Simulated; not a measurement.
**Run report: C2H3F2 (charge +1), geometry relaxation**

The run: geometry relaxation of C2H3F2, charge +1. Method and program: HF/STO-3G, UHF.

The starting geometry was optimised with HF/STO-3G. Figures and captions count atoms from 1; the log counts them from 0 in places.

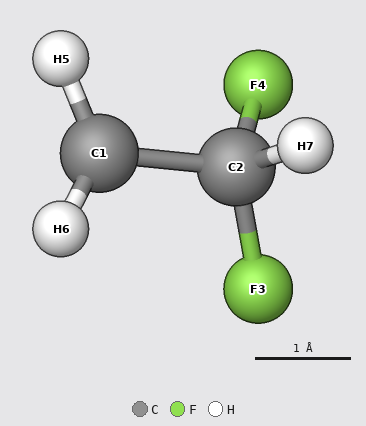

Fig. 1: The starting structure (ball-and-stick view, seen at a tilt; atoms are numbered from 1 in the order of the input). Bond lengths as drawn: C–C 1.54 Å, C–F 1.38 Å and C–H 1.08 to 1.11 Å.

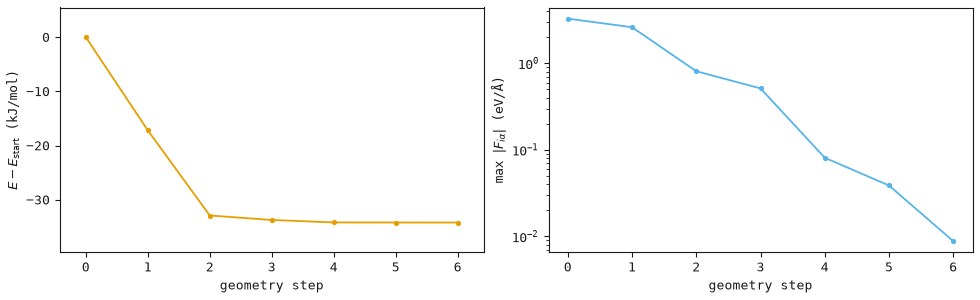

Fig. 2: Progress of the relaxation, step by step (the first geometry is step 0 here and step 1 in the log).

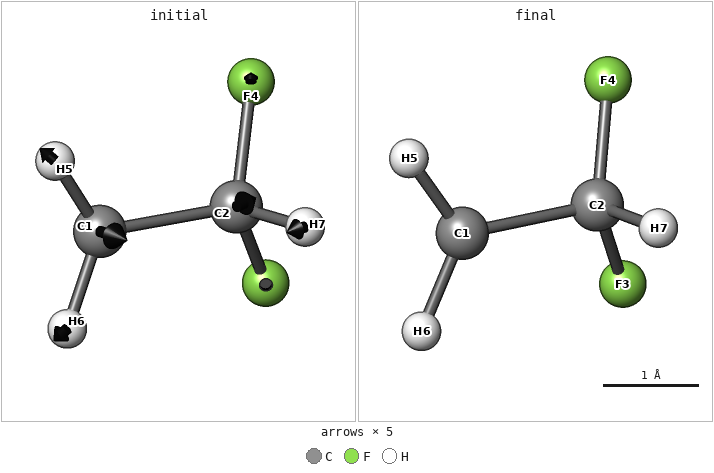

Fig. 3: Before (left) and after (right) the relaxation, at one scale (ball-and-stick view, seen at a tilt). The black arrows give the displacements, magnified 5 times. The energy falls by 34.2 kJ/mol in 6 geometry steps. Largest force component: 3.3 eV/Å at the start, 0.0088 eV/Å at the end. C1 moves most after the best rigid fit: 0.096 Å. Largest moves by element: C 0.096 Å, H 0.050 Å, F 0.023 Å. Among the contacts that change: C1–H5 1.082 → 1.118 Å, C1–C2 1.537 → 1.571 Å, C2–H7 1.114 → 1.129 Å, C2–F3 1.381 → 1.368 Å. Among the angles that change: C1–C2–H7 110.3° → 99.7°, F3–C2–F4 107.8° → 111.6°, F3–C2–H7 108.5° → 111.5°. (Atoms are counted from 1 in the order of the input.)

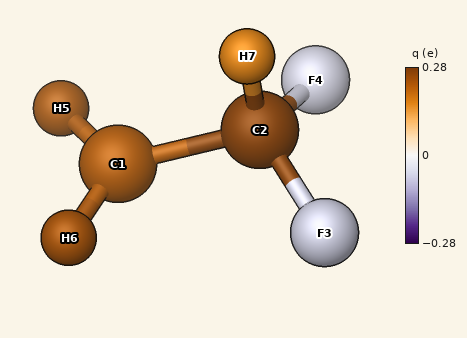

Fig. 4: Mulliken charges, as the colour of each atom (ball-and-stick view, seen at a tilt; atoms are numbered from 1 in the order of the input; Mulliken charges depend strongly on the basis). By element: C +0.22 to +0.27, F −0.06 and H +0.16 to +0.24 e.

The input and output of the run follow.

**Input file**
```yaml
crystal:
  periodic: [false, false, false]
  atoms:
    - symbol: C
      position_ang: [-0.543074, 0.735652, 0.005275]
    - symbol: C
      position_ang: [0.342998, -0.520026, 0.001983]
    - symbol: F
      position_ang: [0.531155, -0.991304, 1.286576]
    - symbol: F
      position_ang: [-0.240591, -1.530556, -0.736885]
    - symbol: H
      position_ang: [-1.006113, 1.038349, -0.924867]
    - symbol: H
      position_ang: [-0.362399, 1.488174, 0.761748]
    - symbol: H
      position_ang: [1.339224, -0.288289, -0.439730]
basis:
  gaussian: {orbitals: STO-3G}
total_charge: 1
magnetization: {spin_polarized: true, initial_magnetization: 0}
hamiltonian: {xc: hf}
relax: {}
```

Run as:
```bash
dft run molecule.yaml --threads 1 --pin off --max-ram 3480MiB --events-out events.jsonl --progress --plain --runs-dir runs
```

**Log**
```
The last accepted step is kept in runs//last_step.txt (removed where the run ends without a failure and the disk answers)
Functional definition: HF
  name "HF"
  exchange = exact_x
  correlation = 0
352 factors; integrals over basis functions are off by at most 9.7e-6 eV
mean field evaluation 1: about -7402.3692 eV, gradient 2.8e1 eV
mean field evaluation 2: about -7402.4953 eV, gradient 2.8e1 eV
mean field evaluation 4: about -7408.7343 eV, gradient 2.0e0 eV
mean field evaluation 8: about -7408.7848 eV, gradient 3.8e-2 eV
mean field evaluation 16: about -7405.1586 eV, gradient 1.7e0 eV
mean field -7408.78481376 eV, -272.2678200508 hartree, gradient 6.0e-5 eV, S^2 0.000000; 0 other end points of the search recorded, 0 dependent functions left out
the calculation of the forces begins
reference -7408.78481376 eV, -272.2678200508 hartree; 16, 16 occupied and 7, 7 virtual orbitals, 352 factors
relax step   1: F+E_penalty+E_count = -7408.78481376 eV  Δ(F+E_penalty+E_count) = +0.000e0 eV  max|allowed force component| = 3.283e0 eV/Å  Δτ_max = 0.0000 Å  (41 SCF iters, accepted)
these checks for a lower state are left out or cut short: starts, cluster_reference, orbital_swaps, neighbouring_geometries, increment
352 factors; integrals over basis functions are off by at most 1.6e-5 eV
mean field -7408.96304200 eV, -272.2743698181 hartree, gradient 5.6e-6 eV, S^2 0.000000; 0 other end points of the search recorded, 0 dependent functions left out
the calculation of the forces begins
reference -7408.96304200 eV, -272.2743698181 hartree; 16, 16 occupied and 7, 7 virtual orbitals, 352 factors
relax step   2: F+E_penalty+E_count = -7408.96304200 eV  Δ(F+E_penalty+E_count) = -1.782e-1 eV  max|allowed force component| = 2.612e0 eV/Å  Δτ_max = 0.1949 Å  (36 SCF iters, accepted)
these checks for a lower state are left out or cut short: starts, cluster_reference, orbital_swaps, neighbouring_geometries, increment
352 factors; integrals over basis functions are off by at most 1.3e-5 eV
mean field -7409.12593528 eV, -272.2803560358 hartree, gradient 2.3e-5 eV, S^2 0.000000; 0 other end points of the search recorded, 0 dependent functions left out
the calculation of the forces begins
reference -7409.12593528 eV, -272.2803560358 hartree; 16, 16 occupied and 7, 7 virtual orbitals, 352 factors
relax step   3: F+E_penalty+E_count = -7409.12593528 eV  Δ(F+E_penalty+E_count) = -1.629e-1 eV  max|allowed force component| = 8.101e-1 eV/Å  Δτ_max = 0.1036 Å  (36 SCF iters, accepted)
these checks for a lower state are left out or cut short: starts, cluster_reference, orbital_swaps, neighbouring_geometries, increment
352 factors; integrals over basis functions are off by at most 1.3e-5 eV
mean field evaluation 32: about -7409.1340 eV, gradient 2.4e-1 eV
mean field -7409.13445816 eV, -272.2806692455 hartree, gradient 2.3e-5 eV, S^2 0.000000; 0 other end points of the search recorded, 0 dependent functions left out
the calculation of the forces begins
reference -7409.13445816 eV, -272.2806692455 hartree; 16, 16 occupied and 7, 7 virtual orbitals, 352 factors
relax step   4: F+E_penalty+E_count = -7409.13445816 eV  Δ(F+E_penalty+E_count) = -8.523e-3 eV  max|allowed force component| = 5.132e-1 eV/Å  Δτ_max = 0.0070 Å  (30 SCF iters, accepted)
these checks for a lower state are left out or cut short: starts, cluster_reference, orbital_swaps, neighbouring_geometries, increment
352 factors; integrals over basis functions are off by at most 1.3e-5 eV
mean field -7409.13922119 eV, -272.2808442836 hartree, gradient 2.3e-5 eV, S^2 0.000000; 0 other end points of the search recorded, 0 dependent functions left out
the calculation of the forces begins
reference -7409.13922119 eV, -272.2808442836 hartree; 16, 16 occupied and 7, 7 virtual orbitals, 352 factors
relax step   5: F+E_penalty+E_count = -7409.13922119 eV  Δ(F+E_penalty+E_count) = -4.763e-3 eV  max|allowed force component| = 8.118e-2 eV/Å  Δτ_max = 0.0129 Å  (30 SCF iters, accepted)
these checks for a lower state are left out or cut short: starts, cluster_reference, orbital_swaps, neighbouring_geometries, increment
352 factors; integrals over basis functions are off by at most 1.3e-5 eV
mean field -7409.13935739 eV, -272.2808492892 hartree, gradient 2.4e-5 eV, S^2 0.000000; 0 other end points of the search recorded, 0 dependent functions left out
the calculation of the forces begins
reference -7409.13935739 eV, -272.2808492892 hartree; 16, 16 occupied and 7, 7 virtual orbitals, 352 factors
relax step   6: F+E_penalty+E_count = -7409.13935739 eV  Δ(F+E_penalty+E_count) = -1.362e-4 eV  max|allowed force component| = 3.881e-2 eV/Å  Δτ_max = 0.0034 Å  (31 SCF iters, accepted)
these checks for a lower state are left out or cut short: starts, cluster_reference, orbital_swaps, neighbouring_geometries, increment
352 factors; integrals over basis functions are off by at most 1.3e-5 eV
mean field -7409.13942479 eV, -272.2808517660 hartree, gradient 2.4e-5 eV, S^2 0.000000; 0 other end points of the search recorded, 0 dependent functions left out
the calculation of the forces begins
reference -7409.13942479 eV, -272.2808517660 hartree; 16, 16 occupied and 7, 7 virtual orbitals, 352 factors
relax step   7: F+E_penalty+E_count = -7409.13942479 eV  Δ(F+E_penalty+E_count) = -6.740e-5 eV  max|allowed force component| = 8.844e-3 eV/Å  Δτ_max = 0.0014 Å  (31 SCF iters, accepted)
352 factors; integrals over basis functions are off by at most 1.3e-5 eV
mean field evaluation 64: about -7405.5532 eV, gradient 5.8e0 eV
mean field -7409.13942479 eV, -272.2808517660 hartree, gradient 2.5e-5 eV, S^2 0.000000; 1 other end points of the search recorded, 0 dependent functions left out
the calculation of the forces begins
reference -7409.13942479 eV, -272.2808517660 hartree; 16, 16 occupied and 7, 7 virtual orbitals, 352 factors
Total energy: -7409.13942479 eV, -272.2808517660 hartree
Atom 0 at    -0.458695     0.759973    -0.033420 Å, force     0.005585    -0.008844     0.000215 eV/Å
Atom 1 at     0.351013    -0.585500     0.016362 Å, force    -0.000037     0.001459    -0.000300 eV/Å
Atom 2 at     0.529142    -1.001254     1.307496 Å, force     0.000001     0.000123     0.002074 eV/Å
Atom 3 at    -0.253653    -1.548276    -0.744586 Å, force    -0.001339    -0.000810    -0.001423 eV/Å
Atom 4 at    -1.045884     1.042446    -0.942194 Å, force    -0.001848     0.001674    -0.003507 eV/Å
Atom 5 at    -0.382713     1.505861     0.796235 Å, force     0.000508     0.003333     0.002685 eV/Å
Atom 6 at     1.321992    -0.241252    -0.445793 Å, force    -0.002871     0.003065     0.000256 eV/Å
Dipole moment:    -0.263927     1.335772    -0.255395 e Å
```

**Trajectory as extended XYZ (Å, eV, eV/Å), 7 frames, from step=1 to step=7**
```
7
Properties=species:S:1:pos:R:3:forces:R:3 step=1 energy=-7408.78481
C    -0.5431    0.7357    0.0053    2.4881   0.1027  -0.9769
C     0.3430   -0.5200    0.0020   -0.5729  -3.2825   1.0932
F     0.5312   -0.9913    1.2866    0.0044   0.3356  -0.0211
F    -0.2406   -1.5306   -0.7369   -0.0394   0.3050  -0.1361
H    -1.0061    1.0383   -0.9249   -1.5099   0.3043  -1.1450
H    -0.3624    1.4882    0.7617   -0.4811   1.0234   1.5510
H     1.3392   -0.2883   -0.4397    0.1107   1.2114  -0.3651
7
Properties=species:S:1:pos:R:3:forces:R:3 step=2 energy=-7408.96304
C    -0.3776    0.8000   -0.0751   -2.6120  -0.2021   1.0508
C     0.3547   -0.5804    0.0136    0.8630   0.0437  -0.3410
F     0.5253   -0.9997    1.3125   -0.2281   0.2904  -0.2752
F    -0.2598   -1.5484   -0.7462   -0.0495   0.4148   0.1931
H    -1.0966    1.0306   -0.9362    1.2012   0.0536   0.4174
H    -0.4228    1.5014    0.8292    0.6427  -0.3368  -1.0456
H     1.3379   -0.2715   -0.4437    0.1827  -0.2635   0.0005
7
Properties=species:S:1:pos:R:3:forces:R:3 step=3 energy=-7409.12594
C    -0.4622    0.7589   -0.0318   -0.1277   0.6597  -0.1273
C     0.3526   -0.5735    0.0126    0.0627  -0.8101   0.1920
F     0.5313   -1.0045    1.3061   -0.0665   0.1837  -0.2015
F    -0.2505   -1.5508   -0.7437    0.0451   0.2615   0.0910
H    -1.0565    1.0478   -0.9479    0.2050  -0.1601   0.3749
H    -0.3879    1.5150    0.8040   -0.0525  -0.3400  -0.2995
H     1.3344   -0.2610   -0.4452   -0.0661   0.2053  -0.0296
7
Properties=species:S:1:pos:R:3:forces:R:3 step=4 energy=-7409.13446
C    -0.4565    0.7602   -0.0343   -0.1739   0.3999  -0.0404
C     0.3537   -0.5772    0.0131    0.0322  -0.5132   0.1245
F     0.5285   -1.0013    1.3071   -0.0314   0.1153  -0.1413
F    -0.2538   -1.5479   -0.7440    0.0454   0.1689   0.0602
H    -1.0544    1.0435   -0.9443    0.1513  -0.0842   0.2167
H    -0.3878    1.5093    0.8024   -0.0068  -0.1947  -0.1973
H     1.3316   -0.2545   -0.4458   -0.0169   0.1081  -0.0224
7
Properties=species:S:1:pos:R:3:forces:R:3 step=5 energy=-7409.13922
C    -0.4570    0.7597   -0.0340   -0.0150   0.0296  -0.0022
C     0.3532   -0.5835    0.0150   -0.0408  -0.0812   0.0373
F     0.5270   -0.9991    1.3076    0.0160   0.0058  -0.0174
F    -0.2556   -1.5460   -0.7443    0.0221   0.0100  -0.0013
H    -1.0472    1.0405   -0.9408   -0.0080   0.0085  -0.0196
H    -0.3841    1.5039    0.7969    0.0047   0.0174   0.0140
H     1.3249   -0.2435   -0.4462    0.0209   0.0100  -0.0107
7
Properties=species:S:1:pos:R:3:forces:R:3 step=6 energy=-7409.13936
C    -0.4579    0.7610   -0.0340   -0.0159  -0.0372   0.0159
C     0.3506   -0.5853    0.0165    0.0388   0.0162  -0.0190
F     0.5294   -1.0015    1.3070   -0.0074   0.0022   0.0225
F    -0.2531   -1.5483   -0.7444   -0.0202  -0.0066  -0.0109
H    -1.0467    1.0426   -0.9419    0.0051   0.0068  -0.0108
H    -0.3835    1.5060    0.7965    0.0095   0.0100   0.0008
H     1.3224   -0.2425   -0.4456   -0.0099   0.0085   0.0015
7
Properties=species:S:1:pos:R:3:forces:R:3 step=7 energy=-7409.13943
C    -0.4587    0.7600   -0.0334    0.0056  -0.0088   0.0002
C     0.3510   -0.5855    0.0164    0.0000   0.0015  -0.0003
F     0.5291   -1.0013    1.3075    0.0000   0.0001   0.0021
F    -0.2537   -1.5483   -0.7446   -0.0013  -0.0008  -0.0014
H    -1.0459    1.0424   -0.9422   -0.0018   0.0017  -0.0035
H    -0.3827    1.5059    0.7962    0.0005   0.0033   0.0027
H     1.3220   -0.2413   -0.4458   -0.0029   0.0031   0.0003
```

**Results in brief**

```json
{"quantity": "outcome", "value": "converged"}
{"quantity": "total energy", "value": "−272.280852 hartree"}
{"quantity": "basis functions", "value": "23"}
{"quantity": "largest force", "value": "0.010 eV/Å"}
{"quantity": "SCF solution under orbital rotations", "value": "stable"}
{"quantity": "hardware", "value": "1 thread of Arm Neoverse N1, 112 GiB of memory available, shared host"}
{"quantity": "wall time", "value": "5.7 s"}
{"quantity": "peak memory", "value": "0.083 GiB"}
```
